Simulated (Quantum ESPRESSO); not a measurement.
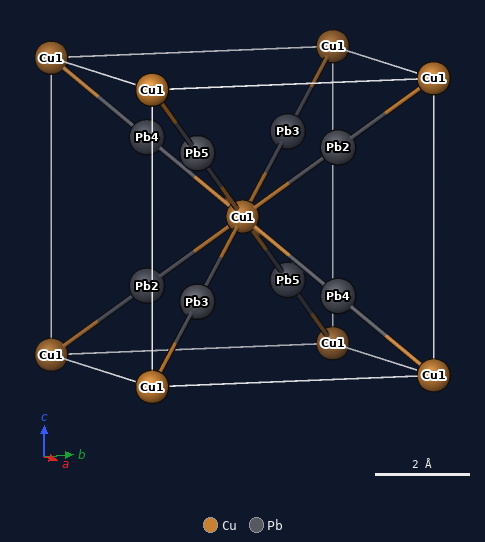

The structure as given in the input (ball-and-stick view of the cell 2 times as large as that of the calculation, set on its symmetry axes, seen slightly off an axis; atoms are numbered from 1 in the order of the input). An atom can appear more than once, as a periodic image. Near neighbours in the periodic cell (some may lie outside the picture): Cu has 8 Pb at 2.77 Å; Pb has 2 Cu at 2.77 Å.

Relaxation of cell and atoms of CuPb4

The run: relaxation of cell and atoms of CuPb4 (5 atoms in the cell). Method and program: Kohn-Sham DFT of a periodic cell, PBEsol with D3(BJ), SSSP 1.3 efficiency PBE, no spin polarisation (Quantum ESPRESSO 7.5).

The structure was made by swapping elements on the sites of another compound; it need not be a known phase.

### Input
```
&CONTROL
  calculation = 'vc-relax'
  prefix = 'pwscf'
  outdir = './tmp'
  pseudo_dir = './pseudo'
  tprnfor = .true.
  tstress = .true.
  disk_io = 'low'
  nstep = 40
  forc_conv_thr = 0.0004
  etot_conv_thr = 1d-05
/
&SYSTEM
  ibrav = 0
  A = 5.53111186
  nat = 5
  ntyp = 2
  ecutwfc = 55
  ecutrho = 440
  nbnd = 45
  input_dft = 'pbesol'
  occupations = 'smearing'
  smearing = 'gaussian'
  degauss = 0.00999582
  vdw_corr = 'grimme-d3'
  dftd3_version = 4
/
&ELECTRONS
  conv_thr = 1d-09
  electron_maxstep = 120
  mixing_beta = 0.2
/
&IONS
  ion_dynamics = 'bfgs'
/
&CELL
  cell_dynamics = 'bfgs'
  press = 0
  press_conv_thr = 0.3
/
ATOMIC_SPECIES
Cu    63.5460 Cu.paw.z_11.ld1.psl.v1.0.0-low.upf
Pb   207.2000 Pb.pbe-dn-kjpaw_psl.0.2.2.UPF
CELL_PARAMETERS alat
  -0.5773502690    0.5773502690    0.5773502690
   0.5773502690   -0.5773502690    0.5773502690
   0.5773502690    0.5773502690   -0.5773502690
ATOMIC_POSITIONS alat
Cu     0.0000000000    0.0000000000    0.0000000000
Pb     0.2886751345    0.2886751345    0.2886751345
Pb    -0.2886751345    0.2886751345    0.2886751345
Pb     0.2886751345    0.2886751345   -0.2886751345
Pb     0.2886751345   -0.2886751345    0.2886751345
K_POINTS automatic
2 2 2 0 0 0
```

Hardware: 1 thread of Intel Xeon (Granite Rapids), 16 GiB of memory available, shared host.

Launch command:
```bash
OMP_NUM_THREADS=1 pw.x -in pw.in > pw.out
```

### The program's output
```
This program is part of the open-source Quantum ESPRESSO suite
     for quantum simulation of materials; please cite
         "P. Giannozzi et al., J. Phys.:Condens. Matter 21 395502 (2009);
         "P. Giannozzi et al., J. Phys.:Condens. Matter 29 465901 (2017);
         "P. Giannozzi et al., J. Chem. Phys. 152 154105 (2020);
          URL
     in publications or presentations arising from this work. More details at

     file Cu.paw.z_11.ld1.psl.v1.0.0-low.upf: wavefunction(s)  4S 3D renormalized
     file Pb.pbe-dn-kjpaw_psl.0.2.2.UPF: wavefunction(s)  6S renormalized

     IMPORTANT: XC functional enforced from input :
     Exchange-correlation= PBESOL
                           (   1   4  10   8   0   0   0)
     Any further DFT definition will be discarded
     Please, verify this is what you really want

     Message from routine setup:
     using ibrav=0 with symmetry is DISCOURAGED, use correct ibrav instead

     G-vector sticks info
     --------------------
     sticks:   dense  smooth     PW     G-vecs:    dense   smooth      PW
     Sum        3593    1805    561               136913    48557    8583

     Using Slab Decomposition

     bravais-lattice index     =            0
     lattice parameter (alat)  =      10.4523  a.u.
     unit-cell volume          =     879.0469 (a.u.)^3
     number of atoms/cell      =            5
     number of atomic types    =            2
     number of electrons       =        67.00
     number of Kohn-Sham states=           45
     kinetic-energy cutoff     =      55.0000  Ry
     charge density cutoff     =     440.0000  Ry
     scf convergence threshold =      1.0E-09
     mixing beta               =       0.2000
     number of iterations used =            8  plain     mixing
     energy convergence thresh.=      1.0E-05
     force convergence thresh. =      4.0E-04
     press convergence thresh. =      3.0E-01
     Exchange-correlation= PBESOL
                           (   1   4  10   8   0   0   0)
     nstep                     =           40

     celldm(1)=  10.452287  celldm(2)=   0.000000  celldm(3)=   0.000000
     celldm(4)=   0.000000  celldm(5)=   0.000000  celldm(6)=   0.000000

     crystal axes: (cart. coord. in units of alat)
               a(1) = (  -0.577350   0.577350   0.577350 )
               a(2) = (   0.577350  -0.577350   0.577350 )
               a(3) = (   0.577350   0.577350  -0.577350 )

     reciprocal axes: (cart. coord. in units 2 pi/alat)
               b(1) = ( -0.000000  0.866025  0.866025 )
               b(2) = (  0.866025 -0.000000  0.866025 )
               b(3) = (  0.866025  0.866025  0.000000 )

     PseudoPot. # 1 for Cu read from file:
     Cu.paw.z_11.ld1.psl.v1.0.0-low.upf
     Pseudo is Projector augmented-wave + core cor, Zval = 11.0
     Generated using &quot;atomic&quot; code by A. Dal Corso  v.6.3MaX
     Shape of augmentation charge: PSQ
     Using radial grid of 1199 points,  6 beta functions with:
                l(1) =   0
                l(2) =   0
                l(3) =   1
                l(4) =   1
                l(5) =   2
                l(6) =   2
     Q(r) pseudized with 0 coefficients

     PseudoPot. # 2 for Pb read from file:
     Pb.pbe-dn-kjpaw_psl.0.2.2.UPF
     Pseudo is Projector augmented-wave + core cor, Zval = 14.0
     Generated using "atomic" code by A. Dal Corso  v.5.0.99 svn rev. 10869
     Shape of augmentation charge: PSQ
     Using radial grid of 1281 points,  6 beta functions with:
                l(1) =   0
                l(2) =   0
                l(3) =   1
                l(4) =   1
                l(5) =   2
                l(6) =   2
     Q(r) pseudized with 0 coefficients

     atomic species   valence    mass     pseudopotential
     Cu               11.00    63.54600     Cu( 1.00)
     Pb               14.00   207.20000     Pb( 1.00)

     48 Sym. Ops., with inversion, found

   Cartesian axes

     site n.     atom                  positions (alat units)
         1        Cu     tau(   1) = (   0.0000000   0.0000000   0.0000000  )
         2        Pb     tau(   2) = (   0.2886751   0.2886751   0.2886751  )
         3        Pb     tau(   3) = (  -0.2886751   0.2886751   0.2886751  )
         4        Pb     tau(   4) = (   0.2886751   0.2886751  -0.2886751  )
         5        Pb     tau(   5) = (   0.2886751  -0.2886751   0.2886751  )

     --------------------------------------------
     DFT-D3 Dispersion Correction (3-body terms):
     --------------------------------------------
       Reference C6 values for interpolation:

         atom   Coordination number   C6
         Cu         0.000           674.36
         Cu         0.958           349.99
         Pb         0.000          1477.63
         Pb         0.938          1266.00
         Pb         1.936          1088.91
         Pb         2.908          1048.37
         Pb         3.910           910.57

       Values used:

         atom   Coordination number  R0_AB[au]  C6      C8
         Cu         6.926            3.119    349.99  28675.33
         Pb         6.839            4.041    910.57 144158.12
         Pb         6.839            4.041    910.57 144158.12
         Pb         6.839            4.041    910.57 144158.12
         Pb         6.839            4.041    910.57 144158.12

         Molecular C6 ( Ry / a.u.^6 ) =     19387.01

     number of k points=     3  Gaussian smearing, width (Ry)=  0.0100
                       cart. coord. in units 2pi/alat
        k(    1) = (   0.0000000   0.0000000   0.0000000), wk =   0.2500000
        k(    2) = (  -0.4330127  -0.4330127   0.0000000), wk =   1.5000000
        k(    3) = (  -0.8660254  -0.8660254  -0.8660254), wk =   0.2500000

     Dense  grid:   136913 G-vectors     FFT dimensions: (  72,  72,  72)

     Smooth grid:    48557 G-vectors     FFT dimensions: (  50,  50,  50)

     Initial potential from superposition of free atoms

     starting charge      66.9904, renormalised to      67.0000
     Starting wfcs are   45 randomized atomic wfcs

     Self-consistent Calculation

     iteration #  1     ecut=    55.00 Ry     beta= 0.20
     Davidson diagonalization with overlap
     ethr =  1.00E-02,  avg # of iterations =  7.0

     Threshold (ethr) on eigenvalues was too large:
     Diagonalizing with lowered threshold

     Davidson diagonalization with overlap
     ethr =  1.13E-04,  avg # of iterations =  8.7

     total energy              =   -3648.56376645 Ry
     estimated scf accuracy    <       0.08316850 Ry

     iteration #  2     ecut=    55.00 Ry     beta= 0.20
     Davidson diagonalization with overlap
     ethr =  1.24E-04,  avg # of iterations =  1.3

     total energy              =   -3648.55398503 Ry
     estimated scf accuracy    <       0.02774129 Ry

     iteration #  3     ecut=    55.00 Ry     beta= 0.20
     Davidson diagonalization with overlap
     ethr =  4.14E-05,  avg # of iterations =  3.0

     total energy              =   -3648.55918529 Ry
     estimated scf accuracy    <       0.00185452 Ry

     iteration #  4     ecut=    55.00 Ry     beta= 0.20
     Davidson diagonalization with overlap
     ethr =  2.77E-06,  avg # of iterations =  7.0

     total energy              =   -3648.56037607 Ry
     estimated scf accuracy    <       0.00128084 Ry

     iteration #  5     ecut=    55.00 Ry     beta= 0.20
     Davidson diagonalization with overlap
     ethr =  1.91E-06,  avg # of iterations =  1.7

     total energy              =   -3648.56033402 Ry
     estimated scf accuracy    <       0.00100716 Ry

     iteration #  6     ecut=    55.00 Ry     beta= 0.20
     Davidson diagonalization with overlap
     ethr =  1.50E-06,  avg # of iterations =  2.0

     total energy              =   -3648.56037901 Ry
     estimated scf accuracy    <       0.00003433 Ry

     iteration #  7     ecut=    55.00 Ry     beta= 0.20
     Davidson diagonalization with overlap
     ethr =  5.12E-08,  avg # of iterations =  6.7

     total energy              =   -3648.56042671 Ry
     estimated scf accuracy    <       0.00001709 Ry

     iteration #  8     ecut=    55.00 Ry     beta= 0.20
     Davidson diagonalization with overlap
     ethr =  2.55E-08,  avg # of iterations =  1.3

     total energy              =   -3648.56042542 Ry
     estimated scf accuracy    <       0.00001208 Ry

     iteration #  9     ecut=    55.00 Ry     beta= 0.20
     Davidson diagonalization with overlap
     ethr =  1.80E-08,  avg # of iterations =  2.0

     total energy              =   -3648.56042611 Ry
     estimated scf accuracy    <       0.00000135 Ry

     iteration # 10     ecut=    55.00 Ry     beta= 0.20
     Davidson diagonalization with overlap
     ethr =  2.02E-09,  avg # of iterations =  6.0

     total energy              =   -3648.56042715 Ry
     estimated scf accuracy    <       0.00000035 Ry

[... 102 further cycles ...]
     iteration # 19     ecut=    55.00 Ry     beta= 0.20
     Davidson diagonalization with overlap
     ethr =  1.48E-13,  avg # of iterations =  5.0

     total energy              =   -3648.56702544 Ry
     estimated scf accuracy    <          1.6E-10 Ry

     iteration # 20     ecut=    55.00 Ry     beta= 0.20
     Davidson diagonalization with overlap
     ethr =  1.48E-13,  avg # of iterations =  1.0

     total energy              =   -3648.56702544 Ry
     estimated scf accuracy    <          1.6E-10 Ry

     iteration # 21     ecut=    55.00 Ry     beta= 0.20
     Davidson diagonalization with overlap
     ethr =  1.48E-13,  avg # of iterations =  1.0

     total energy              =   -3648.56702544 Ry
     estimated scf accuracy    <          2.1E-10 Ry

     iteration # 22     ecut=    55.00 Ry     beta= 0.20
     Davidson diagonalization with overlap
     ethr =  1.48E-13,  avg # of iterations =  1.0

     total energy              =   -3648.56702544 Ry
     estimated scf accuracy    <          1.3E-10 Ry

     iteration # 23     ecut=    55.00 Ry     beta= 0.20
     Davidson diagonalization with overlap
     ethr =  1.48E-13,  avg # of iterations =  1.0

     total energy              =   -3648.56702544 Ry
     estimated scf accuracy    <          6.7E-11 Ry

     iteration # 24     ecut=    55.00 Ry     beta= 0.20
     Davidson diagonalization with overlap
     ethr =  1.00E-13,  avg # of iterations =  2.0

     total energy              =   -3648.56702544 Ry
     estimated scf accuracy    <          2.7E-10 Ry

     iteration # 25     ecut=    55.00 Ry     beta= 0.20
     Davidson diagonalization with overlap
     ethr =  1.00E-13,  avg # of iterations =  1.3

     total energy              =   -3648.56702544 Ry
     estimated scf accuracy    <          1.5E-10 Ry

     iteration # 26     ecut=    55.00 Ry     beta= 0.20
     Davidson diagonalization with overlap
     ethr =  1.00E-13,  avg # of iterations =  2.0

     total energy              =   -3648.56702544 Ry
     estimated scf accuracy    <          4.5E-11 Ry

     iteration # 27     ecut=    55.00 Ry     beta= 0.20
     Davidson diagonalization with overlap
     ethr =  1.00E-13,  avg # of iterations =  1.3

     total energy              =   -3648.56702544 Ry
     estimated scf accuracy    <          2.1E-11 Ry

     iteration # 28     ecut=    55.00 Ry     beta= 0.20
     Davidson diagonalization with overlap
     ethr =  1.00E-13,  avg # of iterations =  1.3

     End of self-consistent calculation

          k = 0.0000 0.0000 0.0000 (  6459 PWs)   bands (ev):

    -6.6741  -6.6741  -6.5417  -6.4796  -6.4796  -6.4555  -6.4555  -6.4555
    -6.2673  -6.2673  -6.2673  -6.2499  -6.2499  -6.2499  -6.1216  -6.1216
    -6.1216  -5.9379  -5.9379  -5.9379  -1.1000   3.5260   3.5260   3.5260
     7.5083   7.5083   7.6189   7.6189   7.6189   7.9252   7.9252   7.9252
     8.6158   8.6158   8.6158  10.9932  13.9076  13.9076  14.7593  14.7593
    14.7593  17.5605  19.2753  19.4630  19.4630

          k =-0.4250-0.4250-0.0000 (  6380 PWs)   bands (ev):

    -6.5564  -6.5553  -6.4017  -6.3775  -6.3688  -6.3598  -6.3292  -6.3286
    -6.3085  -6.3067  -6.2970  -6.2881  -6.2752  -6.2746  -6.1968  -6.1952
    -6.1883  -6.1844  -6.0824  -6.0798   0.4897   0.7374   2.9101   2.9292
     6.4706   7.1409   7.3473   7.3986   7.6296   7.8681   8.3508  10.1948
    10.2741  10.8385  11.1010  12.2412  13.0498  13.2753  13.3551  15.7274
    16.0556  16.5983  16.7888  17.1030  18.0448

          k =-0.8500-0.8500-0.8500 (  6434 PWs)   bands (ev):

    -6.6412  -6.6412  -6.6412  -6.4610  -6.4610  -6.4610  -6.2921  -6.2921
    -6.2921  -6.2679  -6.2679  -6.2679  -6.2535  -6.2535  -6.2535  -6.1083
    -6.1083  -6.1073  -5.9278  -5.9278   1.3823   1.3823   1.3823   4.5148
     6.0705   6.1200   6.1200   7.0107   7.0107   7.0107   7.9622   7.9622
    11.0220  11.0220  11.0220  15.4121  15.4121  15.4121  16.0279  17.4582
    17.4582  17.4582  17.4666  17.4666  17.4666

     the Fermi energy is    10.8330 ev

!    total energy              =   -3648.56702544 Ry
     total all-electron energy =   -170319.560654 Ry
     estimated scf accuracy    <          8.2E-14 Ry
     smearing contrib. (-TS)   =      -0.00479233 Ry
     internal energy E=F+TS    =   -3648.56223310 Ry

     The total energy is F=E-TS. E is the sum of the following terms:
     one-electron contribution =    -191.43669870 Ry
     hartree contribution      =     159.69679502 Ry
     xc contribution           =    -220.23820375 Ry
     ewald contribution        =    -437.78540593 Ry
     DFT-D3 Dispersion         =      -0.14735343 Ry
     one-center paw contrib.   =   -2958.65136631 Ry

     convergence has been achieved in  28 iterations

     Forces acting on atoms (cartesian axes, Ry/au):

     atom    1 type  1   force =     0.00000000    0.00000000    0.00000000
     atom    2 type  2   force =     0.00000000    0.00000000    0.00000000
     atom    3 type  2   force =     0.00000000   -0.00000000   -0.00000000
     atom    4 type  2   force =     0.00000000    0.00000000   -0.00000000
     atom    5 type  2   force =    -0.00000000    0.00000000   -0.00000000

     Total force =     0.000000     Total SCF correction =     0.000000

     Computing stress (Cartesian axis) and pressure

          total   stress  (Ry/bohr**3)                   (kbar)     P=        0.25
   0.00000168   0.00000000   0.00000000            0.25        0.00        0.00
   0.00000000   0.00000168   0.00000000            0.00        0.25        0.00
   0.00000000   0.00000000   0.00000168            0.00        0.00        0.25

=------------------------------------------------------------------------------=
   JOB DONE.
=------------------------------------------------------------------------------=
```

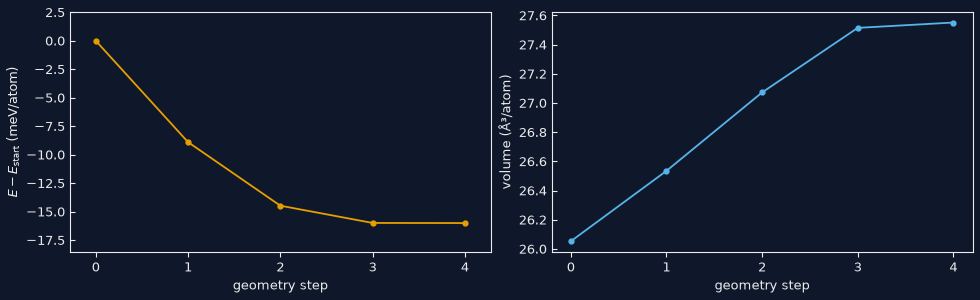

Progress of the relaxation, step by step (steps are counted from 0).

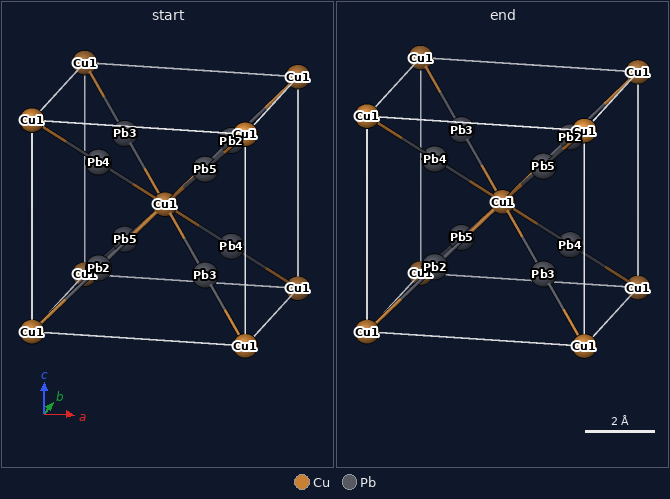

Before (left) and after (right) the relaxation, at one scale (ball-and-stick view of the cell 2 times as large as that of the calculation, set on its symmetry axes, seen slightly off an axis). The atoms keep their places relative to the cell (all moves are under 0.005 Å). Cell: a = b = c 6.387 → 6.507 Å (+1.9 %). Volume +5.8 %. Distances before and after: Cu1–Pb2 2.766 → 2.818 Å. The space group stays Im-3m (No. 229). The energy falls by 16.0 meV per atom in 4 geometry steps. All forces vanish by symmetry, so only the cell relaxes. (Atoms are counted from 1 in the order of the input.)

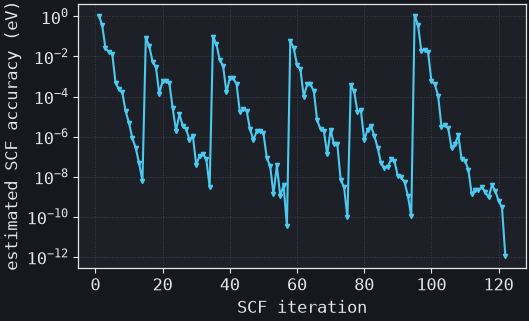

Convergence of the self-consistent field: estimated SCF accuracy against the iteration. The field takes 122 iterations in all.

### Key numbers

```csv
quantity,value
outcome,converged
space group (tolerance 0.01 Å),Im-3m (229)
electrons treated,67
free energy,−49641.2833 eV
Fermi energy,10.833 eV
gap on the k-point mesh,none (metallic)
pressure,0.02 GPa
final volume,137.76 Å³
largest force (length of the vector) at the end,under 0.001 eV/Å
final cell,"a = 5.635 Å, b = 5.635 Å, c = 5.635 Å, α = 109.47°, β = 109.47°, γ = 109.47°"
wall time,8.3 min
peak memory,0.59 GiB
```

Settings chosen away from the usual ones: k set to [2, 2, 2] (from [3, 3, 3]); mixing_beta set to 0.2. The settings depart from the standard set-up of this series, which can bear on the numbers. Further notes kept with the run: potentials made for another functional. Points of doubt noted for this run: coarse mesh; potentials made for another functional. Spin–orbit coupling is left out, which matters for Pb.
